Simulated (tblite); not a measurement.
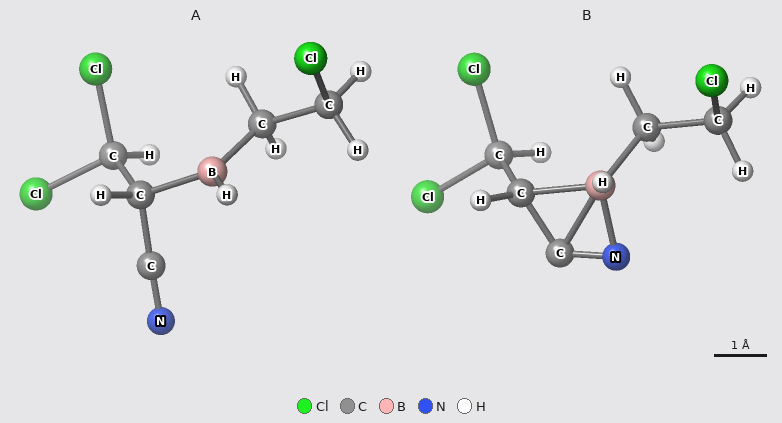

Two geometries of C5H7BCl3N, drawn at one scale. One is the start of a relaxation, the other its converged end. A ball-and-stick model, seen at a tilt.

Level of theory: tblite 0.8.0, GFN2-xTB geometry optimisation, gas phase. 

### Which one is relaxed?

Structure A is the relaxed one. The N atom moves most after the best rigid fit: 1.91 Å. By element the largest moves are N 1.91 Å, H 0.50 Å, Cl 0.48 Å, C 0.44 Å, B 0.30 Å. Among the contacts that change: B–N 1.512 → 3.354 Å, B–C 1.736 → 2.409 Å, B–C 1.633 → 1.570 Å, B–C 1.650 → 1.600 Å. Bonds break: B–N (1.51 → 3.35 Å). Bond angles that change, for instance: N–C–C 121.2° → 178.5°, B–C–C 68.3° → 104.3°, C–B–H 113.2° → 122.1°. Over 121 geometry steps the energy falls by 1.713 eV.

Timing: the GFN2-xTB geometry optimisation behind this (17 atoms in its input) took 2.3 s of wall time on one thread of Arm Neoverse N1, with a peak memory of 0.18 GiB. The host was shared with other jobs, which can slow a run.
